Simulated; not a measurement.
# States across Al/LiF/Al

The density of states of Al/LiF/Al, layer by layer along the current (PBE). Dotted lines bound the barrier, the dashed one is the Fermi level; the scale's end colour stands for higher values too. The parts are Al fcc (001) sqrt2 x sqrt2, LiF rock salt (001) sqrt2 x sqrt2 and Al fcc (001) sqrt2 x sqrt2. The stack stands between vacuum, so its outermost layers are free surfaces.

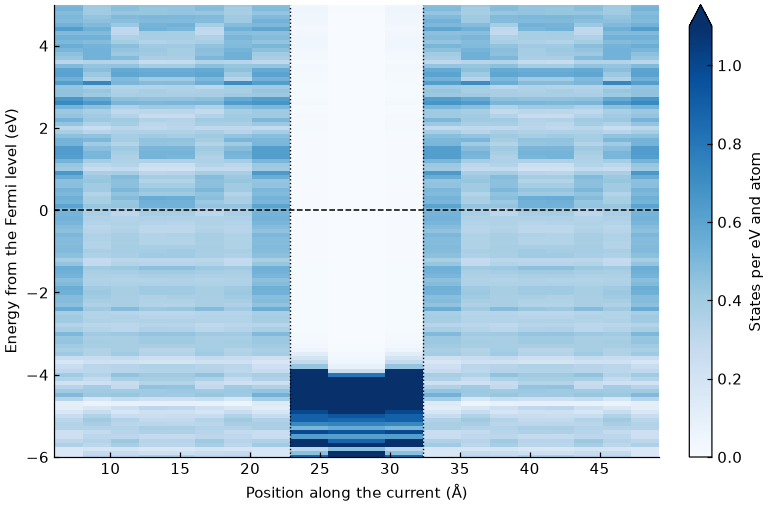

Within 0.15 eV of the Fermi level the layers inside both electrodes have about 0.39 states per eV and atom; the barrier's first layer has 0.0059 (F/Li), its last one 0.0059 (F/Li), and those between them about 0.00017. States of a metal reach a little way into an insulator beside it; here few of them are left in the middle.

Values given without a source come from calculations.

Run time: 17 s on 1 × NVIDIA GB200 (shared by up to 2 runs) with 8 threads of Arm Neoverse V2, shared host (SCF, transmission and DOS, PBE, LiAl4F, 48 atoms, k-mesh 8×8×1, cutoff 420 eV).
